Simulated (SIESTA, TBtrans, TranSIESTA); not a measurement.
# 11 atomic layers of GaP(001), P-terminated, between Al(100) leads (relaxed at zero bias, lead layers held): electron transport, part 2 of 4

Which level of theory is enough for the transmission of 11 atomic layers of GaP(001), P-terminated, between Al(100) leads (relaxed at zero bias, lead layers held)? The current runs along the third cell vector; the first and last atoms are layers of the leads.

SIESTA 5.4.2, TranSIESTA 5.4.2 and TBtrans 5.4.2; PBE, numerical atomic orbitals (DZP), PseudoDojo norm-conserving files converted to PSML; other levels are named step by step (the session's first sound run).

So far. Step 2 (Relaxing the channel): The path lists 8 of the run's 9 geometries; the energy of the last one is missing from the table. From the first geometry to the last the energy changes by -1.65 eV. Step 3 (Bulk run of the lead): SIESTA lists orbital radii in bohr. The longest on the lead's atoms, 7.97 bohr, is 4.22 Å, so two such orbitals overlap up to 8.43 Å; the nearest atoms of layers two apart are 10.30 Å apart.

### 4. Self-consistent junction, 0 V

This step: PBE, numerical atomic orbitals (DZP), PseudoDojo norm-conserving files converted to PSML; open system by non-equilibrium Green functions (TranSIESTA 5.4.2).

System of this step: 11 atomic layers of GaP(001), P-terminated, between Al(100) leads as built, then relaxed. The cell holds 37 atoms: 26 Al, 6 P and 5 Ga. Its edges and angles: a = 4.040 Å, b = 4.040 Å, c = 39.998 Å, α = 90.0°, β = 90.0°, γ = 90.0°. Regions: left electrode layer, 8 atoms (8 Al); scattering region, 21 atoms (10 Al, 6 P and 5 Ga); right electrode layer, 8 atoms (8 Al). The structure's axis is c.

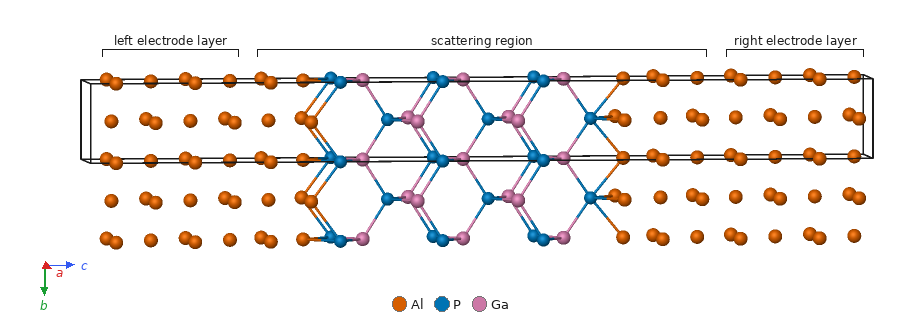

The cell of this step (aluminium orange, phosphorus blue, gallium pink). 1×2×1 cells are drawn. Some periodic images of atoms are drawn too.

The scattering region is made self-consistent with the leads attached; the density comes from a contour in the complex plane, and the charge is free to flow in or out.

DEV.fdf

```
SystemLabel DEV
NumberOfAtoms 37
NumberOfSpecies 3
%block ChemicalSpeciesLabel
  1 13 Al
  2 15 P
  3 31 Ga
%endblock ChemicalSpeciesLabel
LatticeConstant 1.0 Ang
%block LatticeVectors
  4.040000 0.000000 0.000000
  0.000000 4.040000 0.000000
  0.000000 0.000000 39.997954
%endblock LatticeVectors
AtomicCoordinatesFormat Ang
%block AtomicCoordinatesAndAtomicSpecies
  0.000000 0.000000 1.010000 1
  2.020000 2.020000 1.010000 1
  2.020000 0.000000 3.030000 1
  0.000000 2.020000 3.030000 1
  0.000000 0.000000 5.050000 1
  2.020000 2.020000 5.050000 1
  2.020000 0.000000 7.070000 1
  0.000000 2.020000 7.070000 1
  -0.000000 0.000000 8.914261 1
  2.020000 2.020000 9.038643 1
  2.020000 0.000000 10.812005 1
  -0.000000 2.020000 10.978195 1
  -0.000000 0.000000 12.475696 2
  2.020000 -0.000000 13.856612 3
  2.020002 2.020000 15.128993 2
  0.000009 2.020000 16.420241 3
  0.000000 0.000000 17.705553 2
  2.020000 0.000000 18.988736 3
  2.020000 2.020000 20.272406 2
  -0.000000 2.020000 21.557609 3
  -0.000000 0.000000 22.849570 2
  2.020000 -0.000000 24.122881 3
  2.020000 2.020000 25.506970 2
  2.020000 -0.000000 27.171450 1
  0.000000 2.020000 27.004243 1
  0.000000 0.000000 28.951788 1
  2.020000 2.020000 29.082556 1
  2.020000 0.000000 30.956140 1
  0.000000 2.020000 30.972472 1
  0.000000 0.000000 32.927954 1
  2.020000 2.020000 32.927954 1
  2.020000 0.000000 34.947954 1
  0.000000 2.020000 34.947954 1
  0.000000 0.000000 36.967954 1
  2.020000 2.020000 36.967954 1
  2.020000 0.000000 38.987954 1
  0.000000 2.020000 38.987954 1
%endblock AtomicCoordinatesAndAtomicSpecies
XC.Functional GGA
XC.Authors PBE
PAO.BasisSize DZP
PAO.EnergyShift 0.01 Ry
PAO.SplitNorm 0.15
Mesh.Cutoff 250 Ry
ElectronicTemperature 300 K
Spin non-polarized
MaxSCFIterations 200
SCF.MustConverge true
SCF.DM.Tolerance 0.002
SCF.H.Tolerance 0.03 eV
TS.SCF.DM.Tolerance 0.0001
TS.SCF.H.Tolerance 2.205e-04 Ry
SCF.Mixer.Method Pulay
SCF.Mixer.Weight 0.05
SCF.Mixer.History 10
WriteMullikenPop 1
%block kgrid.MonkhorstPack
  6 0 0 0.0
  0 6 0 0.0
  0 0 2 0.0
%endblock kgrid.MonkhorstPack
%block TS.Elecs
  Left
  Right
%endblock TS.Elecs
%block TS.Elec.Left
  HS ELEC.TSHS
  DM-init bulk
  chemical-potential Left
  semi-inf-direction -A3
  electrode-position 1
  bulk true
  Eta 0.0001 eV
  Out-of-core true
  tbt.Out-of-core false
%endblock TS.Elec.Left
%block TS.Elec.Right
  HS ELEC.TSHS
  DM-init bulk
  chemical-potential Right
  semi-inf-direction +A3
  electrode-position end -1
  bulk true
  Eta 0.0001 eV
  Out-of-core true
  tbt.Out-of-core false
%endblock TS.Elec.Right
%block TS.ChemPots
  Left
  Right
%endblock TS.ChemPots
%block TS.ChemPot.Left
  mu V/2
  contour.eq
    begin
      C-Left
      T-Left
    end
%endblock TS.ChemPot.Left
%block TS.Contour.C-Left
  part circle
  from -40.0 eV + V/2 to -10 kT + V/2
  points 25
  method g-legendre
%endblock TS.Contour.C-Left
%block TS.Contour.T-Left
  part tail
  from prev to inf
  points 10
  method g-fermi
%endblock TS.Contour.T-Left
%block TS.ChemPot.Right
  mu -V/2
  contour.eq
    begin
      C-Right
      T-Right
    end
%endblock TS.ChemPot.Right
%block TS.Contour.C-Right
  part circle
  from -40.0 eV - V/2 to -10 kT - V/2
  points 25
  method g-legendre
%endblock TS.Contour.C-Right
%block TS.Contour.T-Right
  part tail
  from prev to inf
  points 10
  method g-fermi
%endblock TS.Contour.T-Right
TS.Elecs.Neglect.Principal true
TS.Contours.Eq.Pole 2.5 eV
%block TS.Contours.nEq
  neq
%endblock TS.Contours.nEq
%block TS.Contour.nEq.neq
  part line
  from -|V|/2 - 5 kT to |V|/2 + 5 kT
  delta 0.02 eV
  method mid-rule
%endblock TS.Contour.nEq.neq
Diag.ParallelOverK true
SaveElectrostaticPotential true
DM.UseSaveDM true
SolutionMethod transiesta
TS.Voltage 0 eV
TS.SCF.dQ.Converge false
TS.Contours.nEq.Eta 0.005 eV
```

Started as:

```bash
> OMP_NUM_THREADS=1 mpirun -n 4 siesta DEV.fdf > dzp.scf0.out
```

What it wrote:

```text
[set-up: chosen lines alone; mixer, timer, moment and ruler lines and repeats of a warning are left out throughout]
                           *  WELCOME TO SIESTA  *
reinit: Reading from file DEV.fdf
reinit: System Label: DEV
Semicore shell(s) with 10 electrons included in the valence for Ga
# WARNING: This information might be incomplete!
siesta: System type = bulk
initatomlists: Number of atoms, orbitals, and projectors:     37   506   666
redata: Spin configuration                          = none
redata: Mesh Cutoff                                 =   250.0000 Ry
redata: Max. number of SCF Iter                     =      200
Total number of electrons:   173.000000
siesta: k-grid: Number of k-points = 46
Electrode: Left has very few k-points in the semi-infinite direction, at least 20 is recommended.
ts: Voltage                                         =    0.0000 Volts
ts: Electronic temperature                          =  300.000000 K
ts: Solution method                                 =    BTD
ts:           >> Electrodes <<
ts: >> Left
ts:   Semi-infinite direction for electrode         = negative wrt. E3
ts:   Chemical shift                                =    0.000000 eV
ts:   Electronic temperature                        =  300.000000 K
ts:   Bulk H, S in electrode region                 =    T
ts: >> Right
ts:   Semi-infinite direction for electrode         = positive wrt. E3
ts:   Chemical shift                                =    0.000000 eV
ts:   Electronic temperature                        =  300.000000 K
ts:   Bulk H, S in electrode region                 =    T
ts:            >> Residual contour <<
ts:    Number of poles                              =   16
ts:          >> Equilibrium contour <<
 Left principal cell is perfect!
 Right principal cell is perfect!
Attempting to read DM, EDM from TSDE file... Failed...
Attempting to read DM from file... Failed...
transiesta: Initialization run using siesta
InitMesh: MESH = 40 x 40 x 384 = 614400
InitMesh: Mesh cutoff (required, used) =   250.000   254.735 Ry
[...]
iscf     Eharris(eV)        E_KS(eV)     FreeEng(eV)     dDmax    Ef(eV) dHmax(eV)
   scf:    1   -12972.906187   -13130.662069   -13130.687779  1.749597 -4.462249 77.929968
   scf:    2   -10928.973866   -12516.130914   -12516.170147  0.328541 -5.899913324.674751
   scf:    3   -13120.830404   -13166.999497   -13167.021128  0.282442 -4.568266 18.497787
   scf:    4   -13166.478273   -13167.499044   -13167.519843  0.018131 -4.604162 16.985512
   scf:    5   -13168.254267   -13168.391953   -13168.412868  0.004502 -4.615795 12.192859
   scf:    6   -13169.615588   -13169.094249   -13169.115088  0.013263 -4.675955  6.897156
   scf:    7   -13169.558715   -13169.493996   -13169.515469  0.018576 -4.722296  3.483429
   scf:    8   -13170.048047   -13169.807689   -13169.829443  0.024668 -4.750504  2.282756
   scf:    9   -13169.869594   -13169.884462   -13169.906108  0.010345 -4.756797  2.511183
   scf:   10   -13169.802995   -13169.864829   -13169.886733  0.017661 -4.802613  3.391846
   scf:   11   -13169.827717   -13169.914572   -13169.936599  0.002879 -4.830100  1.494186
   scf:   12   -13169.729689   -13169.884172   -13169.906174  0.007193 -4.831364  2.786422
   scf:   13   -13169.925014   -13169.936949   -13169.959023  0.003893 -4.856806  0.538376
   scf:   14   -13169.940701   -13169.940069   -13169.962029  0.002468 -4.865277  0.085346
   scf:   15   -13169.940310   -13169.940198   -13169.962159  0.000815 -4.868490  0.046645
   scf:   16   -13169.940430   -13169.940343   -13169.962302  0.001665 -4.875794  0.037710
   scf:   17   -13169.940354   -13169.940355   -13169.962312  0.000542 -4.878581  0.025270
SCF Convergence by DM+H criterion
max |DM_out - DM_in|         :     0.0005422621
max |H_out - H_in|      (eV) :     0.0252695779
SCF cycle converged after 17 iterations
[...]
*  WELCOME TO TRANSIESTA  *
[...]
transiesta: Initializing bulk DM in electrodes.
[...]
transiesta: Charge distribution, target =    173.00000
Total charge                  [Q]  :    173.16946
Device                        [D]  :    122.50477
Left                          [E1] :    21.60762
Left                 / device [C1] :     2.54357
Right                         [E2] :    21.60762
Right                / device [C2] :     2.51350
Other                         [O]  :      2.39238
Excess charge                [dQ]  :  1.69461E-01
ts-q:         D        E1        C1        E2        C2         dQ
ts-q:   125.845    21.608     2.267    21.608     2.529  0.325E+01
[...]
iscf     Eharris(eV)        E_KS(eV)     FreeEng(eV)     dDmax    Ef(eV) dHmax(eV)
ts-scf:    1   -13654.568365   -13673.455353   -13673.455353  0.749251 -4.878581 45.056876
ts-q:   682.068    21.608  -454.245    21.608  -659.095 -0.559E+03
ts-scf:    2  3555044.785010  1456400.002626  1456400.002626662.352839 -4.878581**********
ts-q:   325.066    21.608  -396.896    21.608     2.853 -0.196E+03
ts-scf:    3  1727568.421548   651129.463359   651129.463359521.626566 -4.878581**********
[... further lines left out ...]
ts-q:   123.148    21.608     1.947    21.608     2.278 -0.193E-01
ts-scf:   22   -13685.563076   -13686.937046   -13686.937046  0.024084 -4.878581  0.413243
ts-q:   123.140    21.608     1.927    21.608     2.278 -0.474E-01
ts-scf:   23   -13686.250364   -13686.605017   -13686.605017  0.005101 -4.878581  1.025974
ts-q:   123.151    21.608     1.949    21.608     2.277 -0.160E-01
ts-scf:   24   -13687.347045   -13686.974664   -13686.974664  0.007641 -4.878581  0.089308
ts-q:   123.152    21.608     1.953    21.608     2.277 -0.109E-01
ts-scf:   25   -13687.103416   -13687.037738   -13687.037738  0.001523 -4.878581  0.081601
ts-q:   123.152    21.608     1.955    21.608     2.276 -0.847E-02
ts-scf:   26   -13687.091619   -13687.063998   -13687.063998  0.000545 -4.878581  0.187768
ts-q:   123.146    21.608     1.948    21.608     2.277 -0.211E-01
ts-scf:   27   -13686.785873   -13686.929971   -13686.929971  0.002885 -4.878581  0.177847
ts-q:   123.150    21.608     1.954    21.608     2.277 -0.109E-01
ts-scf:   28   -13687.159609   -13687.042290   -13687.042290  0.002073 -4.878581  0.089648
ts-q:   123.147    21.608     1.952    21.608     2.278 -0.156E-01
ts-scf:   29   -13686.941911   -13686.993699   -13686.993699  0.001131 -4.878581  0.040169
ts-q:   123.149    21.608     1.954    21.608     2.278 -0.119E-01
ts-scf:   30   -13687.079542   -13687.035562   -13687.035562  0.000743 -4.878581  0.066727
ts-q:   123.147    21.608     1.953    21.608     2.278 -0.150E-01
ts-scf:   31   -13686.969313   -13687.003471   -13687.003471  0.000765 -4.878581  0.018580
ts-q:   123.147    21.608     1.953    21.608     2.278 -0.144E-01
ts-scf:   32   -13687.018294   -13687.010687   -13687.010687  0.000155 -4.878581  0.003984
ts-q:   123.147    21.608     1.953    21.608     2.278 -0.144E-01
ts-scf:   33   -13687.009878   -13687.010291   -13687.010291  0.000067 -4.878581  0.002502
SCF Convergence by DM+H criterion
max |DM_out - DM_in|         :     0.0000670975
max |H_out - H_in|      (eV) :     0.0025020863
     Q(TS) - Q(dev)          :    -0.0143851786
SCF cycle converged after 33 iterations
[...]
siesta: E_KS(eV) =           -13171.7263
[...]
Max    0.750789    constrained
[...]
Max    0.750789    constrained
[...]
transiesta: Charge distribution, target =    173.00000
Total charge                  [Q]  :    172.98561
Device                        [D]  :    123.14705
Left                          [E1] :    21.60762
Left                 / device [C1] :     1.95341
Right                         [E2] :    21.60762
Right                / device [C2] :     2.27753
Other                         [O]  :      2.39238
Excess charge                [dQ]  : -1.43852E-02
[...]
siesta: Final energy (eV):
siesta:  Band Struct. =   -2248.090008
siesta:       Kinetic =    9551.770790
siesta:       Hartree =   26719.056042
siesta:         Edftu =       0.000000
siesta:       Eso     =       0.000000
siesta:    Ext. field =       0.000000
siesta:         Exch. =   -3655.219846
siesta:         Corr. =    -298.403480
siesta:     Bulk bias =       0.000000
siesta:   Exch.-corr. =   -3953.623326
siesta:  Ion-electron =  -62266.822081
siesta:       Ion-ion =   16777.892230
siesta:       Ekinion =       0.000000
siesta: D3 dispersion =       0.000000
siesta:         Total =  -13171.726345
ts:         E-dN  =       0.000000
ts:     Band Stru =   -1824.785424
ts:       Kinetic =    9196.789745
ts:      Ion-elec =  -62427.124982
ts:         Total =  -13687.010291
siesta:         Fermi =      -4.878581
[...]
WARNING: BASIS_ENTHALPY and BASIS_HARRIS_ENTHALPY files are deprecated. They will be removed in future releases.
[...]
Job completed
Job completed
```

Wall time 8.2 min (4 MPI ranks of Arm Neoverse V2, shared host); peak memory 1.8 GiB.

This step gave:

```
orbitals                         : 506
excess charge of the open region : -0.0144 e
```

The open region is not held to a fixed charge; it ends 0.014 electron under neutrality, which is small.

### 5. Transmission at zero bias

This step: PBE, numerical atomic orbitals (DZP), PseudoDojo norm-conserving files converted to PSML; open system by non-equilibrium Green functions (TBtrans 5.4.2).

T(E) comes from the Green function of the saved Hamiltonian with both leads attached, energy by energy.

TBT.fdf

```
TS.Voltage 0 eV
%block TBT.k
  12 0 0 0.0
  0 12 0 0.0
  0 0 1 0.0
%endblock TBT.k
%block TBT.Contour.line
  from -0.62 eV to 0.62 eV
  delta 0.04 eV
  method mid-rule
%endblock TBT.Contour.line
TBT.T.Bulk true
TBT.DOS.Gf true
TBT.T.Eig 0
TBT.Elecs.Eta 0.0001 eV
%include DEV.fdf
```

Started as:

```bash
> OMP_NUM_THREADS=1 mpirun -n 4 tbtrans TBT.fdf > dzp.tbt0.out
```

What it wrote:

```text
[set-up: chosen lines alone; mixer, timer, moment and ruler lines and repeats of a warning are left out throughout]
                           *  WELCOME TO TBtrans  *
reinit: Reading from file TBT.fdf
reinit: System Label: DEV
tbt: Number of transport k-points = 74
tbt: Electronic temperature (reference)             =  300.0000 K
tbt: No applied bias
tbt:           >> Electrodes <<
tbt: >> Left
tbt:   Chemical shift                               =    0.000000 eV
tbt:   Electronic temperature                       =  300.000000 K
tbt:   Electrode self-energy imaginary Eta          =  0.1000E-03 eV
tbt: >> Right
tbt:   Chemical shift                               =    0.000000 eV
tbt:   Electronic temperature                       =  300.000000 K
tbt:   Electrode self-energy imaginary Eta          =  0.1000E-03 eV
ts:              >> TBtrans contour <<
 Left principal cell is perfect!
 Right principal cell is perfect!
Region (21): [A]-device
  [ 9 -- 29 ]
  [ 1 -- 8 ]
  [ 9 -- 14 ]
  [ 30 -- 37 ]
  [ 23 -- 29 ]
Region (4): [TRI] device region
tbt: [memory] sum of electrode and sparse: 25.393 MB
tbt: Estimated file size of DEV.TBT.nc: 4.463 MB
[...]
Currents (ensure entire Fermi function window):
Left -> Right, V [V] / I [A]:  0.00000     V /  0.00000     A
Left -> Right, V [V] / P [W]:  0.00000     V /  0.00000     W
```

Run time: 82 s. Hardware: 4 MPI ranks; peak memory 0.27 GiB.

Numbers from this step:

```
transmission at the Fermi level : 0.01450
open channels of the lead       : 3.173
conductance                     : 0.01595 G₀
conductance per area            : 7.57e12 S/m²
```

One spin. Transmission against energy, zero at the Fermi level:

| energy (eV) | transmission |
| --- | --- |
| -0.600 | 0.0117 |
| -0.520 | 0.00854 |
| -0.440 | 0.00794 |
| -0.400 | 0.00898 |
| -0.320 | 0.0101 |
| -0.240 | 0.0125 |
| -0.200 | 0.0228 |
| -0.160 | 0.0166 |
| -0.120 | 0.0127 |
| -0.040 | 0.0166 |
| 0.000 | 0.0145 |
| 0.040 | 0.0165 |
| 0.120 | 0.0201 |
| 0.160 | 0.0181 |
| 0.240 | 0.0253 |
| 0.320 | 0.0496 |
| 0.400 | 0.0493 |
| 0.440 | 0.0519 |
| 0.520 | 0.0810 |
| 0.600 | 0.0972 |

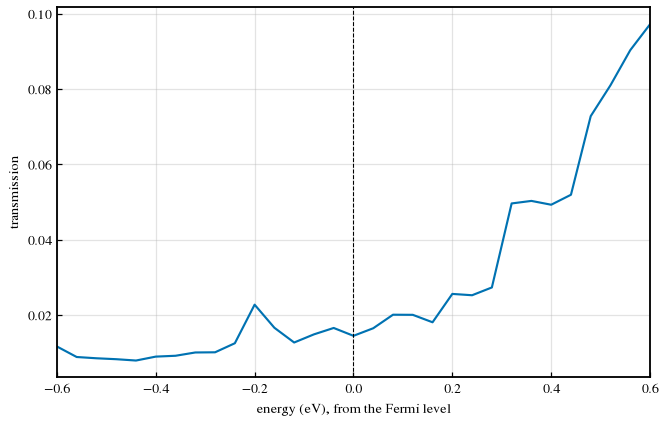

Transmission against energy.

At the mean Fermi level; k in fractions of b1, b2. Transmission by k, the first 40 of 74 rows:

```
      k1       k2    weight         t
 -0.4167        0   0.01389  0.008591
 -0.3333        0   0.01389   0.04696
   -0.25        0   0.01389   0.03919
 -0.1667        0   0.01389   0.02851
-0.08333        0   0.01389    0.1049
       0        0  0.006944    0.2724
     0.5        0  0.006944   2.75e-7
 -0.4167  0.08333   0.01389  0.002693
 -0.3333  0.08333   0.01389   0.01589
   -0.25  0.08333   0.01389  0.001435
 -0.1667  0.08333   0.01389  0.002075
-0.08333  0.08333   0.01389   0.02279
       0  0.08333   0.01389    0.1153
 0.08333  0.08333   0.01389   0.02279
  0.1667  0.08333   0.01389  0.002075
    0.25  0.08333   0.01389  0.001435
  0.3333  0.08333   0.01389   0.01589
  0.4167  0.08333   0.01389  0.002693
     0.5  0.08333   0.01389  0.003549
 -0.4167   0.1667   0.01389   6.85e-4
 -0.3333   0.1667   0.01389   9.24e-4
   -0.25   0.1667   0.01389   0.00286
 -0.1667   0.1667   0.01389  0.003961
-0.08333   0.1667   0.01389  0.002223
       0   0.1667   0.01389   0.03171
 0.08333   0.1667   0.01389  0.002223
  0.1667   0.1667   0.01389  0.003961
    0.25   0.1667   0.01389   0.00286
  0.3333   0.1667   0.01389   9.24e-4
  0.4167   0.1667   0.01389   6.85e-4
     0.5   0.1667   0.01389   6.19e-4
 -0.4167     0.25   0.01389  0.004592
 -0.3333     0.25   0.01389    0.0128
   -0.25     0.25   0.01389  0.007566
 -0.1667     0.25   0.01389  0.002668
-0.08333     0.25   0.01389  0.001794
       0     0.25   0.01389   0.04519
 0.08333     0.25   0.01389  0.001794
  0.1667     0.25   0.01389  0.002668
    0.25     0.25   0.01389  0.007566
```

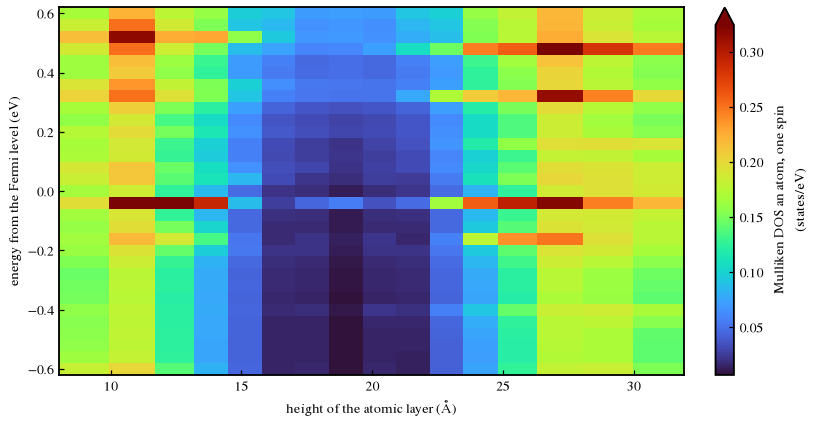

Mulliken DOS an atom, one spin over height of the atomic layer and energy from the Fermi level.

One spin. Open channels of the lead against energy, zero at the Fermi level:

| energy (eV) | open channels of the lead |
| --- | --- |
| -0.600 | 3.06 |
| -0.520 | 3.01 |
| -0.400 | 3.06 |
| -0.320 | 3.14 |
| -0.240 | 3.20 |
| -0.120 | 3.26 |
| -0.040 | 3.31 |
| 0.000 | 3.17 |
| 0.040 | 3.23 |
| 0.120 | 3.17 |
| 0.240 | 3.13 |
| 0.320 | 3.35 |
| 0.400 | 3.35 |
| 0.520 | 3.55 |
| 0.600 | 3.66 |

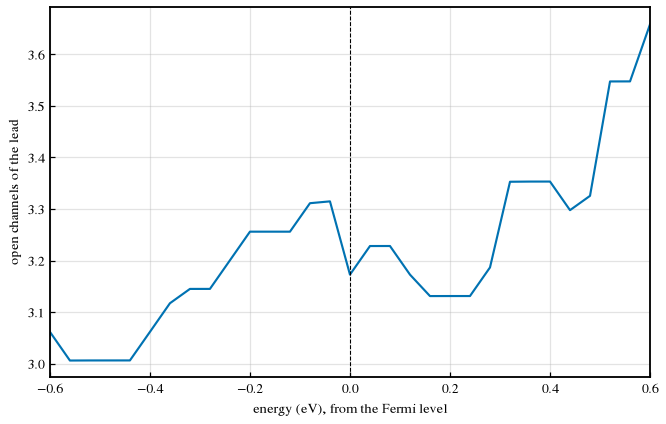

Open channels of the lead against energy.

One spin; device region. Density of states, device against energy, zero at the Fermi level; read off at these points:

```
energy (eV)  density of states, device (states/eV)
     -0.600                                   2.38
     -0.520                                   2.18
     -0.440                                   2.24
     -0.400                                   2.37
     -0.320                                   2.18
     -0.240                                   2.31
     -0.160                                   2.94
     -0.120                                   2.49
     -0.040                                   4.32
      0.000                                   2.45
      0.040                                   2.73
      0.120                                   2.47
      0.160                                   2.65
      0.240                                   2.46
      0.320                                   3.75
      0.400                                   2.75
      0.440                                   2.83
      0.480                                   4.04
      0.520                                   3.65
      0.600                                   3.19
```

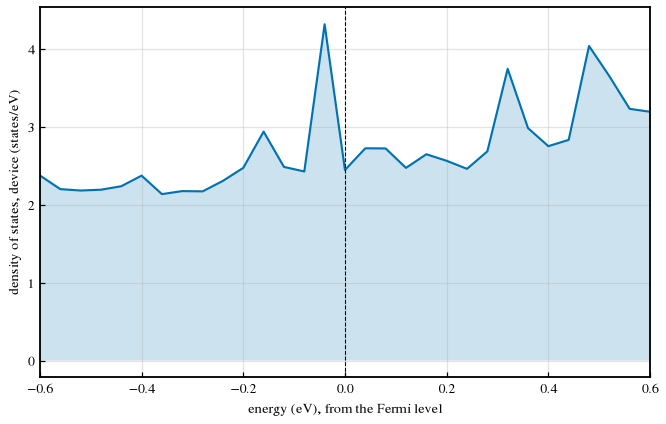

Density of states, device, plotted against energy.

The conductance is 0.0160 G0. That is a thermal mean; T at the Fermi level itself gives 0.0145 G0, and T(E) is not smooth near it. By hand: With G0 = 2e²/h = 77.48 µS, G = 0.0160 × 77.48 µS = 1.24 µS, a resistance of 809 kΩ a cell. Per area that is a resistance of 0.132 Ω µm². The largest transmission lies at normal incidence, 0.27.

(Part 2 of 4 ends here.)

[Logs are printed without paths, hosts, clocks, repeated set-up lines and the standing remarks that a program may print on its own settings, such as how far it seeks lower states.]

[Hosts, paths, dates, database ids (printed as entryN), source tags and the programs' standing remarks are cut or masked in the printed files.]

[The hand estimate by Mott's formula is printed only where it lies within 25 % of the full integral.]
